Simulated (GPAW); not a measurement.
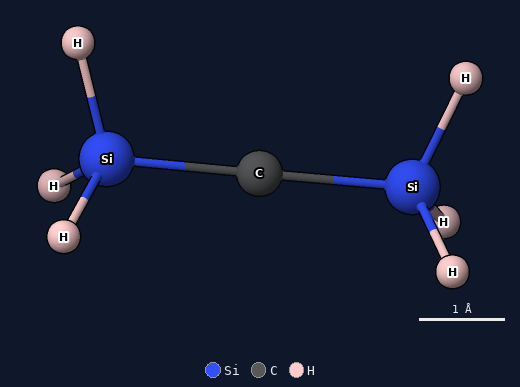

Figure 1. The structure as given in the input (ball-and-stick view, seen at a tilt). Bond lengths as drawn: C–Si 1.83 Å and H–Si 1.47 Å.

## Calculation of the molecule and its ions, with input and output: CH₆Si₂

CH₆Si₂, multiplicity 3, SMILES [SiH3][C][SiH3], computed with RPBE/real-space grid, UKS, scalar-relativistic datasets (GPAW 26.7.0).

The geometry comes from this level: GFN2-xTB.

The input (ch6si2.py)
```python
from ase.io import read
from gpaw import GPAW

# Set up the molecule
atoms = read('ch6si2.xyz')
atoms.center(vacuum=4.5)

energies = {}
for name, charge, unpaired in [('neutral', 0, 2), ('oxidised', 1, 1)]:
    atoms.set_initial_magnetic_moments([unpaired / len(atoms)] * len(atoms))
    calc = GPAW(mode='fd',
                xc='RPBE',
                charge=charge,
                h=0.25,
                symmetry='off',
                occupations={'name': 'fermi-dirac', 'width': 0.01, 'fixmagmom': unpaired > 0},
                maxiter=100,
                txt=f'{name}.txt')
    atoms.calc = calc
    energies[name] = atoms.get_potential_energy()
    print(f'{name:10} {energies[name]:12.5f} eV')

ip = energies['oxidised'] - energies['neutral']
print(f'Vertical IP: {ip:.3f} eV')
```

File ch6si2.xyz
```
9

Si    -0.871400     1.227650    -1.033070
C     -0.005490     0.001600     0.007520
Si     0.871940    -1.228000     1.034500
H     -1.921800     0.559260    -1.814420
H      0.082750     1.863300    -1.950070
H     -1.482750     2.257860    -0.183080
H      2.293390    -1.256930     0.666860
H      0.288890    -2.558690     0.819870
H      0.744470    -0.866040     2.451880
```

Command:
```bash
python ch6si2.py > ch6si2.log
```

Output
```
neutral       -35.39527 eV
oxidised      -26.49360 eV
Vertical IP: 8.902 eV
```

Summary

```json
{"quantity": "outcome", "value": "converged"}
{"quantity": "ionisation energy", "value": "8.90 eV"}
{"quantity": "hardware", "value": "1 thread of Intel Xeon (Granite Rapids), 12 GiB of memory available, shared host"}
{"quantity": "wall time", "value": "50 s"}
{"quantity": "peak memory", "value": "0.86 GiB"}
```

On so coarse a grid the energy depends on the position of the molecule, which gives spurious forces.
